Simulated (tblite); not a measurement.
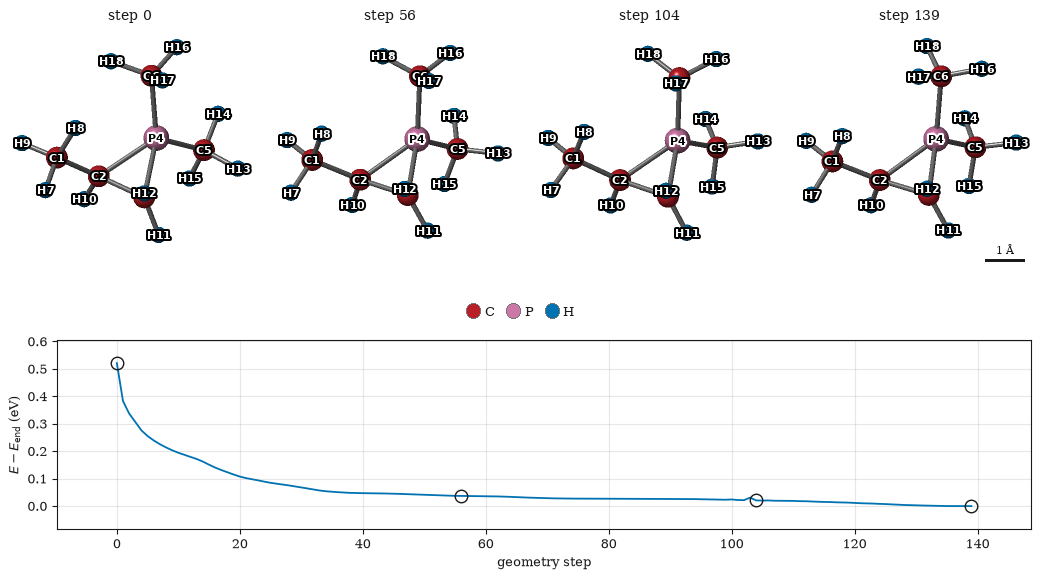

Frames of a relaxation of C₅H₁₂P (charge +1), marked on the history of the run. The picture is a ball-and-stick view, seen at a tilt.

Computed with GFN2-xTB geometry optimisation, gas phase in tblite 0.8.0. 

Describe the path.

Answer. After 139 geometry steps the energy has fallen by 0.521 eV. An H atom moves most after the best rigid fit: 1.21 Å. Largest moves by element: H 1.21 Å, C 0.27 Å, P 0.05 Å. Among the contacts that change: C–C 1.514 → 1.545 Å, C–H 1.118 → 1.091 Å, C–P 1.789 → 1.816 Å, C–C 1.531 → 1.505 Å. Among the angles between lasting bonds that change: C–C–C 109.1° → 119.4°, C–P–C 113.7° → 121.1°, C–P–C 109.8° → 116.3°. Groups turn about C–P by about 60°, C–P by about 35°, C–C by about 20°. From step 0 to 56: an H atom moves most (0.70 Å), energy −0.484 eV. From step 56 to 104: an H atom moves most (0.35 Å), energy −0.016 eV. From step 104 to 139: an H atom moves most (0.62 Å), energy −0.021 eV.

Time and hardware: the GFN2-xTB geometry optimisation behind this (18 atoms in its input) took 0.86 s of wall time on one thread of Arm Neoverse V1, with a peak memory of 0.18 GiB. The host was shared with other jobs.
